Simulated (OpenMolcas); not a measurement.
# CH6BNO2 (SMILES COB(N)O): a chain of runs, part 2 of 3

OpenMolcas 26.06. Earlier steps stand in the parts before.

**5. An energy scan at SC-NEVPT2(2,2)/ANO-RCC-VDZP (DKH2, RICD fitting, pt2 variant SC-NEVPT2) (run 4)**

Contents of step4.input:

```
>>> EXPORT MOLCAS_PRINT=2
>>> COPY $CurrDir/step2.RasOrb $Project.RasOrb
>>> ForEach K in (1, 2, 3, 4, 5, 6, 7, 8, 9)

&GATEWAY
  Coord=$CurrDir/point$K.xyz
  Basis=ANO-RCC-VDZP
  Group=NoSym
  RICD

&SEWARD

&RASSCF
  FileOrb=$Project.RasOrb
  Spin=1
  Nactel=2 0 0
  Inactive=19
  Ras2=2
  OrbListing=Nothing

&CASPT2
  SC-NEVPT2
  Frozen=5
>>> EndDo
```

On the command line:

```sh
export MOLCAS_MEM=1860
pymolcas step4.input > step4.log
```

Output:

```text
--- Start Module: gateway ---

                                              &GATEWAY

                       available to each process: 1.9 GB of memory, 1 thread

++    Symmetry information:
      ---------------------

                    Character Table for C1

                             E
                    a        1  x, y, xy, Rz, z, xz, Ry, yz, Rx, I
--

++    Basis set information:
      ----------------------

      Basis set label: C.ANO-RCC...3S2P1D.

      Electronic valence basis set:
      ------------------
      Associated Effective Charge   6.000000 au
      Associated Actual Charge      6.000000 au
      Nuclear Model: Point charge

      Shell  nPrim  nBasis  Cartesian Spherical Contaminant
         s      14       3        X
         p       9       2        X
         d       4       1                 X

      Basis set label: O.ANO-RCC...3S2P1D.

      Electronic valence basis set:
      ------------------
      Associated Effective Charge   8.000000 au
      Associated Actual Charge      8.000000 au
      Nuclear Model: Point charge

      Shell  nPrim  nBasis  Cartesian Spherical Contaminant
         s      14       3        X
         p       9       2        X
         d       4       1                 X

      Basis set label: B.ANO-RCC...3S2P1D.

      Electronic valence basis set:
      ------------------
      Associated Effective Charge   5.000000 au
      Associated Actual Charge      5.000000 au
      Nuclear Model: Point charge

      Shell  nPrim  nBasis  Cartesian Spherical Contaminant
         s      14       3        X
         p       9       2        X
         d       5       1                 X

      Basis set label: N.ANO-RCC...3S2P1D.

      Electronic valence basis set:
      ------------------
      Associated Effective Charge   7.000000 au
      Associated Actual Charge      7.000000 au
      Nuclear Model: Point charge

      Shell  nPrim  nBasis  Cartesian Spherical Contaminant
         s      14       3        X
         p       9       2        X
         d       4       1                 X

      Basis set label: O.ANO-RCC...3S2P1D.

      Electronic valence basis set:
      ------------------
      Associated Effective Charge   8.000000 au
      Associated Actual Charge      8.000000 au
      Nuclear Model: Point charge

      Shell  nPrim  nBasis  Cartesian Spherical Contaminant
         s      14       3        X
         p       9       2        X
         d       4       1                 X

      Basis set label: H.ANO-RCC...2S1P.

      Electronic valence basis set:
      ------------------
      Associated Effective Charge   1.000000 au
      Associated Actual Charge      1.000000 au
      Nuclear Model: Point charge

      Shell  nPrim  nBasis  Cartesian Spherical Contaminant
         s       8       2        X
         p       4       1        X
--

++    Molecular structure info:
      -------------------------

                    ************************************************
                    **** Cartesian Coordinates / bohr, angstrom ****
                    ************************************************

     Center  Label                x              y              z                     x              y              z
        1      C1               1.511707       1.703036       2.141748              0.799961       0.901208       1.133364
        2      O2              -0.680753       0.287442       1.667048             -0.360239       0.152108       0.882164
        3      B3              -1.053596      -0.863779      -0.632559             -0.557539      -0.457092      -0.334736
[... 7 lines of this table left out ...]
       11      H11             -4.266319      -2.176005       0.527355             -2.257639      -1.151492       0.279064

                    ***************************************
                    *    InterNuclear Distances / bohr    *
                    ***************************************

               1 C1            2 O2            3 B3            4 N4            5 O5            6 H6
    1 C1       0.000000
    2 O2       2.652570        0.000000
    3 B3       4.567943        2.598561        0.000000
    4 N4       5.430150        4.635043        2.663436        0.000000
[... 6 lines of this table left out ...]
   11 H11      7.144145        4.497083        3.659088        6.057426        1.812421        8.094668

               7 H7            8 H8            9 H9           10 H10          11 H11
    7 H7       0.000000
    8 H8       3.349463        0.000000
    9 H9       7.079071        4.708561        0.000000
   10 H10      9.340101        7.230954        3.030961        0.000000
   11 H11      8.116648        8.095237        7.502961        6.698195        0.000000

                    *******************************************
                    *    InterNuclear Distances / angstrom    *
                    *******************************************

               1 C1            2 O2            3 B3            4 N4            5 O5            6 H6
    1 C1       0.000000
    2 O2       1.403680        0.000000
    3 B3       2.417251        1.375099        0.000000
    4 N4       2.873512        2.452759        1.409429        0.000000
[... 6 lines of this table left out ...]
   11 H11      3.780519        2.379754        1.936306        3.205452        0.959092        4.283514

[... 169 lines left out ...]
                                         RASSCF iterations: Energy and convergence statistics
[... 22 lines left out ...]
      conf/sym  11     Coeff  Weight
[... 24 lines left out ...]
      Final state energy(ies):
[... 88 lines left out ...]
      Spin density orbitals for root   1 are written to the SPDORB.1 file
[... 93 lines left out ...]
      Reference energy:        -270.6307093830
[... 16 lines left out ...]
      Total energy:            -271.4030933142
[... 345 lines left out ...]
      Convergence after 11 iterations
[... 16 lines left out ...]
      Natural orbitals and occupation numbers for root  1
[... 23 lines left out ...]
::    RASSCF root number  1 Total energy:   -270.64248762
[... 97 lines left out ...]
 ###    WARNING: User changed nr of frozen orbitals.                         ###
[... 84 lines left out ...]
      Total energy:            -271.4154001895
[... 15 lines left out ...]
      Reference weight:           0.81420
[... 351 lines left out ...]
      Note: transformation to natural orbitals
[... 12 lines left out ...]
      *                                                    Final results                                                     *
[... 20 lines left out ...]
      Von Neumann Entropy (Root   1) =  0.09119
[... 142 lines left out ...]
      Imaginary shift                            0.00
[... 40 lines left out ...]
      Reference weight:           0.81327
[... 27 lines left out ...]
::    SC-NEVPT2 Root  1     Total energy:   -271.40908168
[... 340 lines left out ...]
      printout of CI-coefficients larger than  0.05 for root  1
[... 12 lines left out ...]
++    Final optimization conditions:
[... 46 lines left out ...]
      Dipole Moment (debye):
[... 131 lines left out ...]
 Compute H0 matrices for state    1
[... 29 lines left out ...]
  FINAL SC-NEVPT2 RESULT:
[... 271 lines left out ...]
      Nuclear repulsion energy =  174.63880820
[... 90 lines left out ...]
      energy=    -270.567918
[... 15 lines left out ...]
      RASSCF energy for state  1                   -270.56791774
[... 97 lines left out ...]
      Natural orbitals for root   1 are written to the RASORB.1 file
[... 92 lines left out ...]
  FINAL PC-NEVPT2 RESULT:
[... 15 lines left out ...]
      Reference energy:        -270.5679177362
[... 336 lines left out ...]
                                         RASSCF iterations: Energy and convergence statistics
[... 22 lines left out ...]
      conf/sym  11     Coeff  Weight
[... 24 lines left out ...]
      Final state energy(ies):
[... 88 lines left out ...]
      Spin density orbitals for root   1 are written to the SPDORB.1 file
[... 93 lines left out ...]
      Reference energy:        -270.5207221053
[... 16 lines left out ...]
      Total energy:            -271.2878429187
[... 343 lines left out ...]
      Convergence after 10 iterations
[... 16 lines left out ...]
      Natural orbitals and occupation numbers for root  1
[... 23 lines left out ...]
::    RASSCF root number  1 Total energy:   -270.48205839
[... 97 lines left out ...]
 ###    WARNING: User changed nr of frozen orbitals.                         ###
[... 84 lines left out ...]
      Total energy:            -271.2431414732
[... 15 lines left out ...]
      Reference weight:           0.81371
[... 349 lines left out ...]
      Note: transformation to natural orbitals
[... 12 lines left out ...]
      *                                                    Final results                                                     *
[... 20 lines left out ...]
      Von Neumann Entropy (Root   1) =  0.85363
[... 142 lines left out ...]
      Imaginary shift                            0.00
[... 40 lines left out ...]
      Reference weight:           0.81560
[... 27 lines left out ...]
::    SC-NEVPT2 Root  1     Total energy:   -271.21243940
[... 338 lines left out ...]
      printout of CI-coefficients larger than  0.05 for root  1
[... 12 lines left out ...]
++    Final optimization conditions:
[... 46 lines left out ...]
      Dipole Moment (debye):
[... 11 lines left out ...]
      LoProp population analysis for root number:  1
      -----------------------------------------------

++    LoProp analysis:
      ----------------

++    Static properties:
      ------------------

      LoProp Charges per center

                   C1       O2       B3       N4       O5       H6       H7       H8       H9       H10
      Nuclear      6.0000   8.0000   5.0000   7.0000   8.0000   1.0000   1.0000   1.0000   1.0000   1.0000
      Electronic  -6.0291  -8.4865  -4.4268  -7.3461  -8.5929  -0.9173  -0.8956  -0.9173  -0.9981  -0.7484

      Total       -0.0291  -0.4865   0.5732  -0.3461  -0.5929   0.0827   0.1044   0.0827   0.0019   0.2516

                   H11
      Nuclear      1.0000
      Electronic  -0.6420

      Total        0.3580
--

      Natural Bond Order analysis for root number:  1

++    Natural Bond Order analysis
      ---------------------------
      Based on LoProp computed density
      -------------------------------------------------------------------------------------
      Atom A       Atom B       Bond Order
      -------------------------------------------------------------------------------------
      NBO located      0.997 non-bonded electrons on atom C1
      NBO located      0.999 non-bonded electrons on atom O2
      NBO located      0.991 non-bonded electrons on atom B3
      NBO located      1.001 non-bonded electrons on atom N4
      NBO located      0.999 non-bonded electrons on atom O5
      The remaining   18.145 electrons are to be considered as diffuse
--

--

      Average orbitals are written to the RASORB file
      Natural orbitals for root   1 are written to the RASORB.1 file
      Spin density orbitals for root   1 are written to the SPDORB.1 file

--- Stop Module: rasscf /rc=_RC_ALL_IS_WELL_ ---
--- Module rasscf spent 2 seconds ---

--- Start Module: caspt2 ---

                                              &CASPT2

                       available to each process: 1.9 GB of memory, 1 thread

 ###############################################################################
 ###    WARNING: User changed nr of frozen orbitals.                         ###
 ###############################################################################

++    Wave function specifications:
      -----------------------------

      Number of closed shell electrons          28
      Number of electrons in active shells       2
      Max number of holes in RAS1 space          0
      Max number of electrons in RAS3 space      0
      Number of inactive orbitals               14
      Number of active orbitals                  2
      Number of secondary orbitals              79
      Spin quantum number                      0.0
      State symmetry                             1
      Number of CSFs                             3
      Number of CASSCF root(s) available         1
      NEVPT2 state passed to geometry opt.       1
      A file JOBMIX will be created
      This is a CASSCF or RASSCF reference function
--

++    Orbital specifications:
      -----------------------

      Symmetry species                           1
                                                 a
      Frozen orbitals                            5
      Inactive orbitals                         14
      Active orbitals                            2
      Secondary orbitals                        79
      Deleted orbitals                           0
      Number of basis functions                100
--

++    NEVPT2 specifications:
      ----------------------

      Type of calculation                        SS-NEVPT2
      Internal contraction for energies          partially and strongly contracted
                                                 (PC-NEVPT2 and SC-NEVPT2)
      Denominator threshold for SC-NEVPT2        1.00E-09
      Fock operator                              state-specific
      0th-order Hamiltonian                      DYALL
      IPEA shift                                 0.00
      Real shift                                 0.00
      Imaginary shift                            0.00
      The input orbitals will be transformed to quasi-canonical
--

--------------------------------------------------------------------------------
 Estimated memory requirements:
  POLY3 :                   250070
  RHS:                      949700
  SIGMA :                   913600
  PRPCTL:                        0
 Available workspace:    232482498

++ NEVPT2 computation for group   1

********************************************************************************
 Multi-State initialization phase begins for group   1
--------------------------------------------------------------------------------
********************************************************************************
 Compute H0 matrices for state    1
--------------------------------------------------------------------------------
--------------------------------------------------------------------------------
 H0 matrices have been computed.

********************************************************************************
  NEVPT2 EQUATION SOLUTION
--------------------------------------------------------------------------------

  Total nr of NEVPT2 parameters:
   Before reduction:      840446
   After  reduction:      825762

 Variance of |WF0>:       2.9535192239
-----------------------------------------------------------------------------------------------------------------------------

  FINAL PC-NEVPT2 RESULT:

      Reference energy:        -270.4486050107
      E2 (Non-variational):      -0.7516981648
      E2 (Variational):          -0.7516981648
      Total energy:            -271.2003031755
      Residual norm:              0.0000000000
      Reference weight:           0.81672

      Contributions to the PC-NEVPT2 correlation energy
      Active & Virtual Only:         -0.0001303183
      One Inactive Excited:          -0.0469244736
      Two Inactive Excited:          -0.7046433729

  FINAL SC-NEVPT2 RESULT:

      Reference energy:        -270.4486050107
      E2 (Non-variational):      -0.7516400005
      E2 (Variational):          -0.7516400005
      Total energy:            -271.2002450112
      Residual norm:              0.0000000000
      Reference weight:           0.81682

      Contributions to the SC-NEVPT2 correlation energy
      Active & Virtual only:         -0.0001303347
      One Inactive Excited:          -0.0468671747
      Two Inactive Excited:          -0.7046424911

   (Skip denominator check etc. with SC-NEVPT2 wavefunction)

   (Skipping property calculation,
    use PROP keyword to activate)
--

  Total SC-NEVPT2 energies:
::    SC-NEVPT2 Root  1     Total energy:   -271.20024501

  A NEW JOBIPH FILE NAMED 'JOBMIX' IS PREPARED.
********************************************************************************
--- Stop Module: caspt2 /rc=_RC_ALL_IS_WELL_ ---

>>> END FOREACH

.##################.
.# Happy landing! #.
.##################.

    Timing: Wall=53.56 User=49.74 System=3.66
```

Wall time 54 s (1 thread of Intel Xeon 6975P-C (Granite Rapids), shared host); peak memory 0.082 GiB.

The scan, from its lowest point:

```tsv
H9–N4 (Å)	energy (kJ/mol)
0.902	32.1
1.002	0.0
1.102	16.4
1.252	84.1
1.453	200.0
1.703	334.7
2.003	452.5
2.404	532.7
3.005	564.7
```

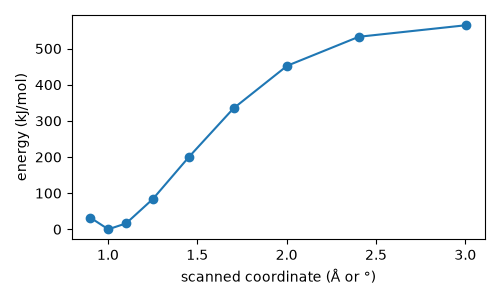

Energy along the scan.

[end of part 2 of 3]
